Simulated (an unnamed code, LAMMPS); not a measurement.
# A ladder of settings on glassy 79TiO2-21SiO2 (mol %) (99 atoms), part 3 of 4

Aim: see how far forces, energy, pressure and gap of glassy 79TiO2-21SiO2 (mol %) (99 atoms) move when the settings change, and what each change costs. A setting counts as converged where the r.m.s. difference of forces stays under 1 % of the r.m.s. force.

unnamed code; Kohn-Sham DFT, PBE, PAW (set soft_2), plane waves.

The cell: 26 Ti, 7 Si and 66 O. The quench rate of 50 K/ps is orders of magnitude faster than experiment. The starting topology of bonds comes from the classical model. Only the Γ point is sampled, in a cell whose shortest periodic width is 11 Å.

So far. Step 6 (Charge +1 (spin polarised)): Forces differ from the reference by 112 meV/Å r.m.s., 11 % of their size. It took 75 s and 31 cycles; the reference's time can't be set against it, since the two runs asked for unlike analyses. The charged cell sits on a uniform background, and 5 levels, counted over both spins, are partly filled, with a moment of 0.88 μB; smearing, self-interaction or a start without moments can each leave the charge so.

### Step 8. Functional HSE06

HSE06 mixes in a quarter of exact exchange at short range, which counters self-interaction, at a higher cost.

This step: Kohn-Sham DFT, HSE06, PAW (set soft_2), plane waves (unnamed code).

input.yaml

```yaml
crystal:
  lattice:
    - [11.37601, 0.0, 0.0]
    - [0.0, 11.37601, 0.0]
    - [0.0, 0.0, 11.37601]
  atoms:
    [... the 99 atom lines of step 3 ...]
kpoints:
  mp_grid: { grid: [1, 1, 1] }
hamiltonian:
  xc: hse06
scf:
  occupations: { method: gaussian, width: 0.025 }
output:
  forces: true
  stress: true
  populations: true
  dos:
    method: { smearing: { sigma: 0.08 } }
    de: 0.1
    projected: { site_lists: { O: [O], Si: [Si], Ti: [Ti] } }
  eigenvalues: true
```

On the command line:

```
dft run input.yaml --threads 4 --pin off --max-ram 8192MiB --backend cpu --events-out ev --progress --plain --runs-dir out
```

Log:

```text
Warning: output.stress: scf.convergence.dr2_threshold = 1e-7 eV (the SCF's general default) is looser than the 1.6e-9 eV advised for a printed stress (1e-10 eV for each atom of the cell: 99, of which 16 are counted). What an SCF threshold leaves in a stress goes as its square root, and in the free energy as the threshold itself, and one threshold admits the most on a small cell: [...]
Warning: output.stress: scf.exx.energy_threshold = 1e-6 eV is looser than the 1.6e-7 eV advised for a stress under a hybrid functional (1e-8 eV for each atom of the cell: 99, of which 16 are counted). Every SCF of the exchange loop can meet its threshold on dr2 while the loop round them stops early: [...]
exact exchange: scf.exx.singularity resolves to wigner_seitz, which cuts the screened interaction at the faces of the exchange supercell's Wigner-Seitz cell, so that each pair interacts once, at the shortest of its separations (the periodic images that this leaves out come, [...]
[...]
Crystal: 99 atoms, lattice volume = 1472.210 Å³
Basis set: ecut = 420 eV, 28671 PW (Γ), exchange–correlation on 160×160×160 points (8 copies of the dense FFT grid, shifted against one another)
Bands: 467, of which v1, the nominal top of the filled ones, is band 368 counted from 1 (367 counted from 0)
Symmetry: 1 space group operations
[...]
k-points: 1
[...]
SCF iter   1: F=—  HF=-107007.984765 eV  |F-HF|=—  |Δ(HF+E_count)|=         —  Δρ=4.06e-3  dr2=3.51e-1  ethr=1.77e-3  ⟨swp⟩=6.0  Hψ=1955  notcnv=0
[...]
SCF iter   5: F=—  HF=-107007.963204 eV  |F-HF|=—  |Δ(HF+E_count)|=   2.02e-4  Δρ=3.83e-4  dr2=1.66e-3  ethr=2.13e-6  ⟨swp⟩=6.0  Hψ=984  notcnv=0  defer=1
SCF iter   6: F=-107007.963662 eV  HF=-107007.963598 eV  |F-HF|=6.41e-5  |Δ(HF+E_count)|=   3.93e-4  Δρ=1.50e-4  dr2=2.07e-4  ethr=2.26e-7  ⟨swp⟩=4.0  Hψ=1032  notcnv=0  defer=1
SCF 1 stopped early in 6 iterations: F = -107007.963662 eV  dr2 = 2.07e-4
[...]
Exchange kernel: α = 0.2500, screened, ω = 0.2079 Å⁻¹, Wigner–Seitz truncation, v(0) = 961.0233 eV·Å³, q-mesh 1×1×1, nearest image of the exchange supercell L = 11.38 Å, pair-density grid 60×60×60, without the augmentation charges, whose exchange is taken in its separable form (sized by the pseudopotential files, [...]
Frozen-core exchange: fock
SCF iter   1: F=—  HF=-106991.723993 eV  |F-HF|=—  |Δ(HF+E_count)|=         —  Δρ=2.61e-2  dr2=1.48e1  ethr=2.82e-7  ⟨swp⟩=16.0  Hψ=2891  notcnv=0
[...]
SCF iter   9: F=—  HF=-106988.493834 eV  |F-HF|=—  |Δ(HF+E_count)|=   1.22e-3  Δρ=2.07e-4  dr2=8.08e-4  ethr=1.31e-8  ⟨swp⟩=5.0  Hψ=1602  notcnv=0
SCF iter  10: F=-106988.493635 eV  HF=-106988.493652 eV  |F-HF|=1.69e-5  |Δ(HF+E_count)|=   1.82e-4  Δρ=4.19e-5  dr2=2.84e-5  ethr=1.31e-8  ⟨swp⟩=4.0  Hψ=1305  notcnv=0
SCF 2 stopped early in 10 iterations: F = -106988.493635 eV  dr2 = 2.84e-5
  Residual-converged pass: ⟨swp⟩=3.0  Hψ=1203  notcnv=0  max |occ|·‖R‖ = 5.2e-6 eV (tolerance 6.7e-6 eV)  dr2=2.83e-5  dr2_onsite=3.23e-6  max |Δocc| = 0.0e0
[...]
hybrid outer 1: dexx = +6.384e-1 eV, tail = 1.12e-3 eV
[...]
Frozen-core exchange: fock
SCF iter   1: F=—  HF=-106988.480370 eV  |F-HF|=—  |Δ(HF+E_count)|=         —  Δρ=9.53e-5  dr2=9.07e-5  ethr=7.58e-7  ⟨swp⟩=10.0  Hψ=1293  notcnv=0
[...]
SCF iter   7: F=—  HF=-106988.480382 eV  |F-HF|=—  |Δ(HF+E_count)|=   5.06e-8  Δρ=1.04e-6  dr2=1.46e-8  ethr=1.55e-11 (applied; sched 5.08e-12)  ⟨swp⟩=4.0  Hψ=1200  notcnv=0
SCF iter   8: F=-106988.480382 eV  HF=-106988.480382 eV  |F-HF|=7.86e-10  |Δ(HF+E_count)|=   2.87e-9  Δρ=4.26e-7  dr2=5.52e-9  ethr=1.08e-11 (applied; sched 1.63e-12)  ⟨swp⟩=2.0  Hψ=835  notcnv=0
SCF 3 converged in 8 iterations: F = -106988.480382 eV  dr2 = 5.52e-9
[...]
hybrid outer 2: dexx = +3.134e-5 eV, tail = 2.71e-7 eV, Δε = 4.68e-3 eV (about 7.75e-5 eV left of the loop's levels), ΔF = 1.11e-2 eV/Å (tail 9.62e-4)
[...]
Frozen-core exchange: fock
SCF iter   1: F=—  HF=-106988.480381 eV  |F-HF|=—  |Δ(HF+E_count)|=         —  Δρ=2.12e-6  dr2=7.07e-8  ethr=1.84e-10  ⟨swp⟩=20.0  Hψ=1762  notcnv=1
[...]
SCF iter   2: F=-106988.480381 eV  HF=-106988.480381 eV  |F-HF|=7.90e-9  |Δ(HF+E_count)|=   1.81e-8  Δρ=8.85e-7  dr2=1.13e-8  ethr=1.23e-11 (applied; sched 9.07e-12)  ⟨swp⟩=3.0  Hψ=946  notcnv=0
SCF 4 converged in 2 iterations: F = -106988.480381 eV  dr2 = 1.13e-8
[...]
hybrid SCF converged: 3 outer / 20 inner (+6 warm-up), last move |dexx| = 1.71e-8 eV, tail = 2.55e-8 eV
Stability not checked: this state was not tested for a lower state beside it, because the functional holds exact exchange (a hybrid, or Hartree-Fock), whose exchange loop this test does not read (fock_operator; see scf.lower_state_search)
Free energy (F): -106988.480381 eV
Frozen-core exchange: fock
[...]
Internal energy: -106988.480381 eV  (E = F + TS)
E sigma→0 (E₀):  -106988.480381 eV
Fermi energy:    4.582262 eV
[...]
Σ components = -106988.480381   (vs F -106988.480381, Δ=0.00e0)
--- Forces (eV/Å), atoms counted from 1 ---
  atom   1  Ti     0.10991014    -1.08725441    -0.80254568
  atom   2  Ti     1.77341077    -0.29945204     2.09230993
  atom   3  Ti    -2.36980315     0.83486082     2.00810882
  atom   4  Ti     2.33887189     1.57601941     1.04472321
[...]
atom  99  O      0.23796118    -0.11220068     0.85111476
  max |Σ_I F_I| component: 7.86e-5 eV/Å
--- Stress (GPa, compression-positive) ---
        2.824776      -0.326742       0.256225
       -0.326742       4.686680       0.648258
        0.256224       0.648257       0.950389
  P = ⅓ Tr σ = 2.8206 GPa (28.206 kbar)
--- Band table (eV) ---
[...]
--- Löwdin populations: 99 sites ---
  site symbol       q [e]
     0     Ti     10.4525
     1     Ti     10.4292
     2     Ti     10.4532
[...]
98      O      6.6981
  spilling = 0.005579 (of n_electrons = 736.000000)
```

Run time: 6.2 min. Hardware: 4 threads of AMD EPYC 9R14 (Zen 4), shared host; peak memory 5.7 GiB.

The program notes that the exchange threshold is loose for the stress and the SCF threshold is loose for the stress.

Forces differ from the reference by 153 meV/Å r.m.s., 15 % of their size; the pressure by -4.8 GPa and the gap by +1.6 eV. It took 6.2 min and 26 cycles; the reference's time can't be set against it, since the two runs asked for unlike analyses.

Read from the output:

| Property | Result |
| --- | --- |
| free energy | -106988.4804 eV |
| free energy per atom | -1080.6917 eV/atom |
| SCF cycles | 26 |
| pressure | 2.821 GPa |
| r.m.s. force component | 1.027 eV/Å |
| longest force | 4.202 eV/Å |
| Fermi energy | 4.582 eV |
| gap (highest filled to lowest empty level) | 4.313 eV |
| spilling of the projection | 0.005579 |

Length of the force by element and coordination:

```tsv
element	coordination	atoms	mean length of the force (eV/Å)	spread	least	most
O	all	66	1.35	0.608	0.384	2.82
O	2	60	1.37	0.624	0.384	2.82
O	3	6	1.10	0.318	0.575	1.44
Si	all	7	1.82	0.661	0.785	2.71
Ti	all	26	2.18	0.868	0.579	4.20
Ti	4	20	2.09	0.907	0.579	4.20
Ti	5	6	2.47	0.640	1.45	3.48
```

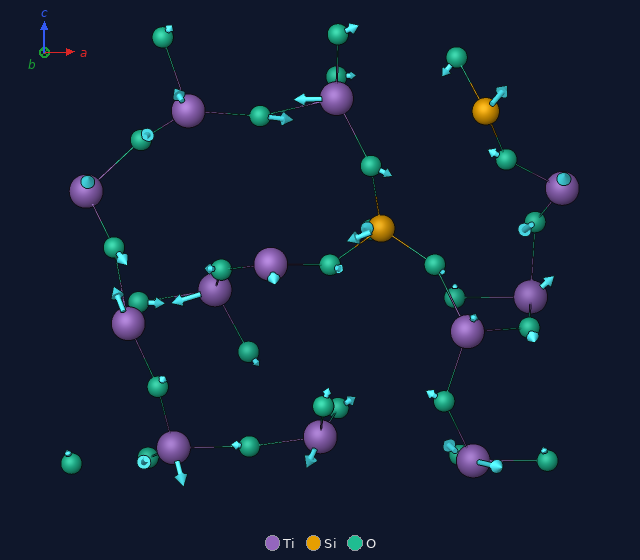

Forces as arrows; the longest in the cell is 4.20 eV/Å. Drawn is a slice 4 Å thick, seen along the normal of the ac plane. Bonds to atoms that aren't drawn are left out.

Löwdin charges by element and coordination (they lack the spilled electrons, 0.041 e an atom on average):

```tsv
element	coordination	atoms	mean charge (e)	spread	least	most
O	all	66	-0.725	0.0526	-0.841	-0.609
O	2	60	-0.722	0.0538	-0.841	-0.609
O	3	6	-0.756	0.0206	-0.779	-0.732
Si	all	7	1.78	0.0231	1.75	1.81
Ti	all	26	1.52	0.0337	1.43	1.57
Ti	4	20	1.52	0.0367	1.43	1.57
Ti	5	6	1.51	0.0168	1.47	1.52
```

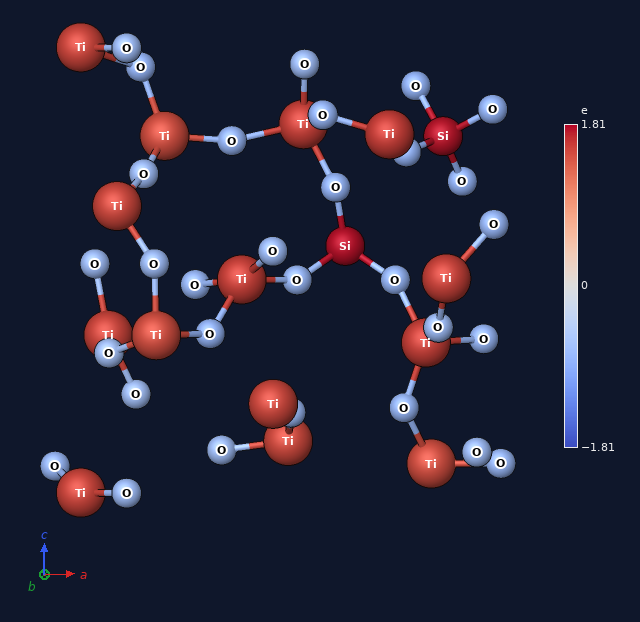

Atoms coloured by Löwdin charge. Drawn is a slice 4 Å thick, seen along the normal of the ac plane. Bonds to atoms that aren't drawn are left out.

Density of states as counts of states in windows of 1 eV (from the Fermi level), total and the larger projections:

```tsv
from (eV)	to (eV)	total	O p	Ti d
-14	-11	0.0	0.0	0.0
-11	-10	2.0	1.3	0.0
-10	-9	5.8	3.8	0.4
-9	-8	6.2	4.1	0.5
-8	-7	19.3	14.1	2.2
-7	-6	61.3	43.7	12.5
-6	-5	95.6	72.7	18.7
-5	-4	79.3	67.5	8.7
-4	-3	76.8	69.7	5.0
-3	-2	49.7	47.1	1.8
-2	2	0.0	0.0	0.0
2	3	33.6	2.4	29.1
3	4	66.8	7.7	53.7
4	5	65.0	11.0	46.3
```

The curve was stored every 0.10 eV, coarse against its broadening of 0.08 eV, so these counts are rough.

Between -26 and -14 eV lie 132 more states.

The stored curve holds about 528 of the 736 electrons; the rest, give or take the few that broadening carries across the Fermi level, lie in deeper levels below its range.

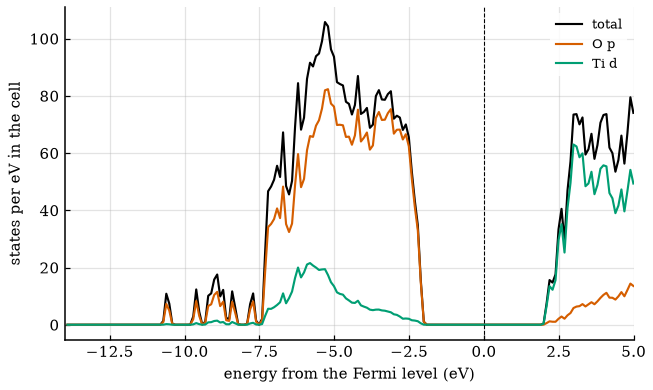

Total and projected density of states, with the broadening of the input.

The levels nearest the highest filled one (over half full), pooled over k-points and spins:

```tsv
level less the highest filled one (eV)	occupation
-0.242	2
-0.197	2
-0.150	2
-0.109	2
-0.0405	2
0	2
4.31	0
4.44	0
4.59	0
4.63	0
4.73	0
4.73	0
```

### Step 9. Support functions low

The cell is solved in localised support functions.

This step: Kohn-Sham DFT, PBE, PAW (set soft_2), localised support functions (low) (unnamed code).

Edit input.yaml of step 8 so:

```diff
@@ -10,5 +10,7 @@
 hamiltonian:
-  xc: hse06
+  xc: pbe
 scf:
   occupations: { method: gaussian, width: 0.025 }
+  eigensolver: { kind: { support_functions: { accuracy: low } } }
+  max_iter: 150
 output:
```

Log:

```text
Warning: scf.eigensolver.kind.support_functions: disabling space-group detection — the functions' gradient is summed over unrotated k-points, so no spatial operation reduces the k-mesh or symmetrises the density; time reversal is kept, so that k and −k are solved as one point where they differ and the mesh holds both, and exact exchange and, on two spinor components, a DFT+U term hold to it where the run has them: [...]
settings of this run that can trade accuracy for cost: scf.eigensolver.kind.support_functions; scf.eigensolver.kind.support_functions.accuracy: low [...]
[...]
Crystal: 99 atoms, lattice volume = 1472.210 Å³
Basis set: ecut = 420 eV, 28671 PW (Γ), exchange–correlation on 180×180×180 points (8 copies of the dense FFT grid, shifted against one another)
Bands: 442, of which v1, the nominal top of the filled ones, is band 368 counted from 1 (367 counted from 0)
Symmetry: 1 space group operations
k-points: 1
[...]
SCF iter   1: F=—  HF=-107001.035695 eV  |F-HF|=—  |Δ(HF+E_count)|=         —  Δρ=8.07e-2  dr2=1.96e2  ethr=1.00e-1
[...]
SCF iter  13: F=—  HF=-107008.352830 eV  |F-HF|=—  |Δ(HF+E_count)|=   1.05e-3  Δρ=2.41e-5  dr2=2.24e-5  ethr=1.00e-8  κ⁻¹=4.0e-5(r=7)
SCF iter  14: F=-107008.354433 eV  HF=-107008.354432 eV  |F-HF|=6.29e-7  |Δ(HF+E_count)|=   1.60e-3  Δρ=1.21e-5  dr2=5.08e-6  ethr=3.04e-9
SCF 1 converged in 14 iterations: F = -107008.367956 eV  dr2 = 5.08e-6
[...]
output.dos: on the support functions the solved levels are converged up to 2.892 eV from the Fermi level, so that the curves end at 2.362 eV, below the run's highest bands: a larger scf.n_extra_bands or scf.max_iter (beside forces or a stress its default or more) can extend them
SCF converged after 14 iterations
[...]
Free energy (F): -107008.367956 eV
[...]
Internal energy: -107008.367956 eV  (E = F + TS)
E sigma→0 (E₀):  -107008.367956 eV
Fermi energy:    4.857799 eV
[...]
Σ components = -107008.367956   (vs F -107008.367956, Δ=0.00e0)
--- Forces (eV/Å), atoms counted from 1 ---
  atom   1  Ti    -0.10660712    -1.11072337    -0.58444885
  atom   2  Ti     1.62014528    -0.17503886     1.84109665
  atom   3  Ti    -2.24925344     0.97589890     1.83961491
  atom   4  Ti     2.54530297     1.43283134     0.92906277
[...]
atom  99  O      0.38677254    -0.02821520     0.92935460
  max |Σ_I F_I| component: 2.02e-3 eV/Å
--- Stress (GPa, compression-positive) ---
        7.252082      -0.228387       0.148692
       -0.228387       9.664577       0.374976
        0.148692       0.374974       5.775068
  P = ⅓ Tr σ = 7.5639 GPa (75.639 kbar)
--- Band table (eV) ---
[...]
--- Löwdin populations: 99 sites ---
  site symbol       q [e]
     0     Ti     10.6309
     1     Ti     10.6055
     2     Ti     10.6290
[...]
98      O      6.6191
  spilling = 0.005108 (of n_electrons = 736.000000)
[...]
```

Elapsed: 3 min, on 4 threads; peak memory 5 GiB; 12 min of CPU time.

The program notes that the band table was not solved further than the SCF left it and it switched symmetry off.

Keys that differ from the reference: support_functions.accuracy = "low" and scf.max_iter = 150.

Forces differ from the reference by 1.5 meV/Å r.m.s., 0.14 % of their size, well within a tolerance of 1 %; the energy by -5.7 meV/atom. It took 3 min and 14 cycles; the reference's time can't be set against it, since the two runs asked for unlike analyses. The two runs also began from different starting densities, which bears on cycles and time.

### Step 10. Support functions medium

With localised support functions most steps grow linearly with size, though the diagonalisation grows faster unless the density matrix is cut; this run measures error and cost at this size. Besides, the program derives a nominal cutoff of 464 eV for this run, against the reference's 420.

This step: Kohn-Sham DFT, PBE, PAW (set soft_2), localised support functions (medium) (unnamed code).

input.yaml, the sections that differ from step 9:

```yaml
scf:
  occupations: { method: gaussian, width: 0.025 }
  eigensolver: { kind: { support_functions: { accuracy: medium } } }
  max_iter: 150
output:
  forces: true
  stress: true
  populations: true
  dos:
    method: { smearing: { sigma: 0.15 } }
    de: 0.1
    projected: { site_lists: { O: [O], Si: [Si], Ti: [Ti] } }
  eigenvalues: true
# crystal, kpoints, hamiltonian: as in step 9
```

Log:

```text
[...]
Warning: basis.ecutwfc = 464 eV, auto-derived: no grid that the accuracy of the support functions lays serves the files at the lower one that their records recommend; a deck with other species or settings can derive another value
[...]
Crystal: 99 atoms, lattice volume = 1472.210 Å³
Basis set: ecut = 464 eV, 33371 PW (Γ), exchange–correlation on 180×180×180 points (8 copies of the dense FFT grid, shifted against one another)
Bands: 442, of which v1, the nominal top of the filled ones, is band 368 counted from 1 (367 counted from 0)
Symmetry: 1 space group operations
k-points: 1
[...]
SCF iter   1: F=—  HF=-107001.041999 eV  |F-HF|=—  |Δ(HF+E_count)|=         —  Δρ=8.07e-2  dr2=1.96e2  ethr=1.00e-1
[...]
SCF iter  14: F=—  HF=-107008.353986 eV  |F-HF|=—  |Δ(HF+E_count)|=   1.60e-3  Δρ=1.21e-5  dr2=5.08e-6  ethr=3.04e-9  κ⁻¹=3.1e-5(r=7)
SCF iter  15: F=-107008.354641 eV  HF=-107008.354641 eV  |F-HF|=1.33e-8  |Δ(HF+E_count)|=   6.56e-4  Δρ=6.00e-6  dr2=1.24e-6  ethr=6.90e-10
SCF 1 converged in 15 iterations: F = -107008.367493 eV  dr2 = 1.24e-6
[...]
SCF converged after 15 iterations
[...]
Free energy (F): -107008.367493 eV
[...]
Internal energy: -107008.367493 eV  (E = F + TS)
E sigma→0 (E₀):  -107008.367493 eV
Fermi energy:    4.857761 eV
[...]
Σ components = -107008.367493   (vs F -107008.367493, Δ=0.00e0)
--- Forces (eV/Å), atoms counted from 1 ---
  atom   1  Ti    -0.10624003    -1.11030689    -0.58441125
  atom   2  Ti     1.62021242    -0.17521066     1.84118368
  atom   3  Ti    -2.24933470     0.97596616     1.83908550
  atom   4  Ti     2.54519985     1.43293225     0.92903502
[...]
atom  99  O      0.38664131    -0.02840666     0.92931728
  max |Σ_I F_I| component: 2.79e-3 eV/Å
--- Stress (GPa, compression-positive) ---
        7.252155      -0.228405       0.148798
       -0.228405       9.664659       0.374973
        0.148798       0.374973       5.775287
  P = ⅓ Tr σ = 7.5640 GPa (75.640 kbar)
--- Band table (eV) ---
[...]
--- Löwdin populations: 99 sites ---
  site symbol       q [e]
     0     Ti     10.6309
     1     Ti     10.6055
     2     Ti     10.6290
[...]
98      O      6.6190
  spilling = 0.005108 (of n_electrons = 736.000000)
[...]
```

Run time: 3.1 min. Hardware: 4 threads; peak memory 5 GiB; 12 min of CPU time.

Keys that differ from the reference: support_functions.accuracy = "medium" and scf.max_iter = 150.

Forces differ from the reference by 1.5 meV/Å r.m.s., 0.14 % of their size, well within a tolerance of 1 %; the energy by -5.7 meV/atom. It took 3.1 min and 15 cycles; the reference's time can't be set against it, since the two runs asked for unlike analyses. The two runs also began from different starting densities, which bears on cycles and time.

### Step 11. Own harder PAW set (930 eV)

The potentials are swapped, which tests an error that a higher cutoff doesn't remove. Both sets freeze the same number of core electrons. Besides, the cutoff goes from 420 to 930 eV.

This step: Kohn-Sham DFT, PBE, PAW (dft set), plane waves (unnamed code).

input.yaml, the sections that differ from step 10:

```yaml
hamiltonian:
  xc: pbe
  pseudopotentials: { kind: paw, source: dft }
scf:
  occupations: { method: gaussian, width: 0.025 }
output:
  forces: true
  stress: true
  populations: intrinsic
  dos:
    method: { smearing: { sigma: 0.15 } }
    de: 0.1
    projected: { site_lists: { O: [O], Si: [Si], Ti: [Ti] } }
  eigenvalues: true
# crystal, kpoints: as in step 10
```

Log:

```text
Ti: projections on atomic orbitals take those of the free atom [Ne] 3s2 3p6 3d2 4s2, of charge +0.00 (hamiltonian.pseudopotentials.projection_atoms); the dataset's partial waves leave at most 3.9e-6 of an orbital's norm unspanned inside its sphere
[...]
Crystal: 99 atoms, lattice volume = 1472.210 Å³
Basis set: ecut = 930 eV, 94617 PW (Γ), exchange–correlation on 256×256×256 points (8 copies of the dense FFT grid, shifted against one another)
Bands: 467, of which v1, the nominal top of the filled ones, is band 368 counted from 1 (367 counted from 0)
Symmetry: 1 space group operations
[...]
k-points: 1
[...]
SCF iter   1: F=—  HF=-107053.945278 eV  |F-HF|=—  |Δ(HF+E_count)|=         —  Δρ=1.11e-1  dr2=1.95e2  ethr=3.10e-3  ⟨swp⟩=7.0  Hψ=1609  notcnv=0  defer=76
[...]
SCF iter  16: F=—  HF=-107009.655460 eV  |F-HF|=—  |Δ(HF+E_count)|=   1.06e-7  Δρ=3.31e-6  dr2=1.87e-7  ethr=1.07e-10  ⟨swp⟩=2.0  Hψ=601  notcnv=0  defer=92
SCF iter  17: F=-107009.655460 eV  HF=-107009.655460 eV  |F-HF|=1.28e-9  |Δ(HF+E_count)|=   4.66e-8  Δρ=1.95e-6  dr2=7.10e-8  ethr=1.36e-11  ⟨swp⟩=13.0  Hψ=2445  notcnv=0
SCF 1 converged in 17 iterations: F = -107009.655460 eV  dr2 = 7.10e-8
[...]
SCF converged after 17 iterations
Free energy (F): -107009.655460 eV
[...]
Internal energy: -107009.655460 eV  (E = F + TS)
E sigma→0 (E₀):  -107009.655460 eV
Fermi energy:    4.810666 eV
[...]
Σ components = -107009.655460   (vs F -107009.655460, Δ=0.00e0)
--- Forces (eV/Å), atoms counted from 1 ---
  atom   1  Ti    -0.10164501    -1.10590111    -0.58354789
  atom   2  Ti     1.62326222    -0.18106869     1.83914576
  atom   3  Ti    -2.24685141     0.97003804     1.83593108
  atom   4  Ti     2.53646354     1.43061516     0.92430050
[...]
atom  99  O      0.38475420    -0.02875512     0.92740432
  max |Σ_I F_I| component: 8.19e-5 eV/Å
--- Stress (GPa, compression-positive) ---
        7.208358      -0.229740       0.151950
       -0.229740       9.599205       0.378166
        0.151950       0.378166       5.722861
  P = ⅓ Tr σ = 7.5101 GPa (75.101 kbar)
--- Band table (eV) ---
[...]
--- intrinsic populations: 99 sites ---
  site symbol       q [e]
     0     Ti     10.6293
     1     Ti     10.6103
     2     Ti     10.6267
[...]
98      O      6.6618
  spilling = 0.000000 (of n_electrons = 736.000000)
```

Run time: 58 s. Hardware: 4 threads; peak memory 6.3 GiB; 3.7 min of CPU time.

Keys that differ from the reference: hamiltonian.pseudopotentials.kind = "paw" and hamiltonian.pseudopotentials.source = "dft".

Forces differ from the reference by 5.2 meV/Å r.m.s., 0.50 % of their size; the pressure by -0.069 GPa. It took 58 s and 17 cycles; the reference's time can't be set against it, since the two runs asked for unlike analyses.

(Part 3 of 4 ends here.)

[Logs are printed without paths, hosts, clocks, repeated set-up lines and the standing remarks that a program may print on its own settings, such as how far it seeks lower states.]

[Hosts, paths, dates, database ids (printed as entryN), source tags and the programs' standing remarks are cut or masked in the printed files.]
